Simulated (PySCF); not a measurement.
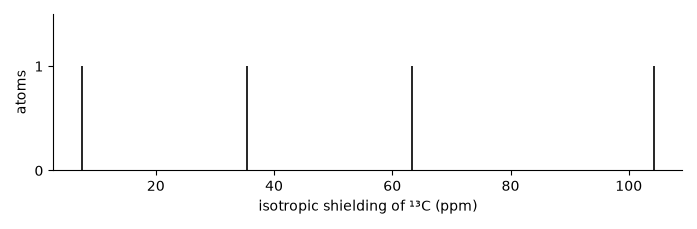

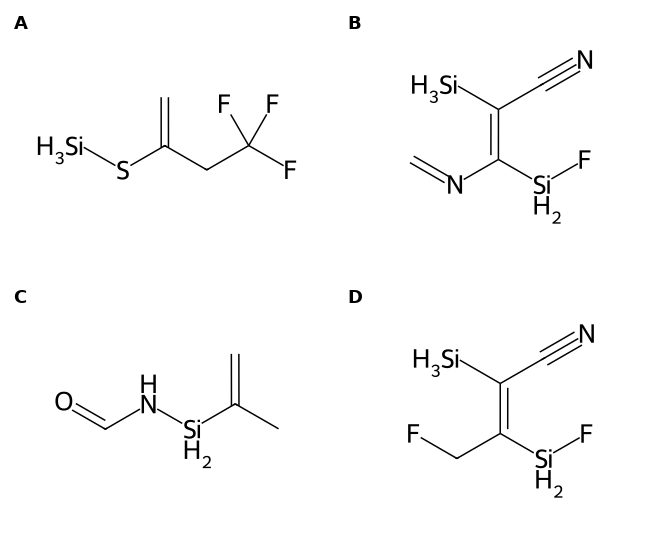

The sticks are computed shieldings of one of the molecules, for one fixed geometry (GFN2-xTB) with near-equal lines merged to their mean. Low shielding means a high chemical shift. Method: GIAO PBE0/pcSseg-1 NMR shielding, non-relativistic, gas phase (PySCF 2.14.0).

### Which molecule gives this pattern?

B, `C=N/C([SiH2]F)=C(\[SiH3])C#N`. Its 4 C atoms give lines at 7.5, 35.4, 63.4, 104.2 ppm.

The geometry is semi-empirical. Around Si such bond lengths and angles can be off by a tenth of an ångström or more and by several degrees, and values that hang on the shape move with them.

Time and hardware: 4 timed runs behind this (PBE0/pcSseg-1 NMR shielding; inputs of 16 atoms) needed 45 to 77 s of wall time each, on one thread of Arm Neoverse N1. The hosts were shared with other jobs.
